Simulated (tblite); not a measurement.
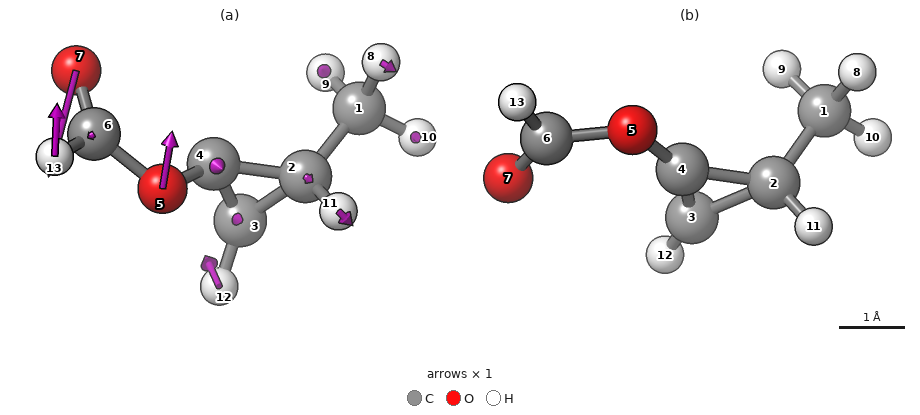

The structure of C5H6O2 before (left) and after (right) a relaxation, at one scale. The purple arrows give the displacements, at their true length.

The picture is a ball-and-stick view, seen at a tilt.

These are results of tblite 0.8.0, GFN2-xTB geometry optimisation, gas phase, not measurements. 

Summarise the run.

Over 120 geometry steps the energy falls by 42.2 kcal/mol. The atom that moves furthest after the best rigid fit is O7 (1.74 Å). Largest moves by element: O 1.74 Å, H 0.85 Å, C 0.38 Å. Some distances before and after: C2–C3 1.419 → 1.518 Å, C2–C4 1.446 → 1.489 Å, C4–O5 1.386 → 1.348 Å, C1–C2 1.481 → 1.513 Å. Bond angles that change, for instance: C3–C4–O5 121.0° → 151.3°, C4–C3–H12 124.0° → 150.3°, C2–C4–O5 127.7° → 143.2°. The run took 0.68 s on 1 thread of Arm Neoverse V1, with other jobs on the host.
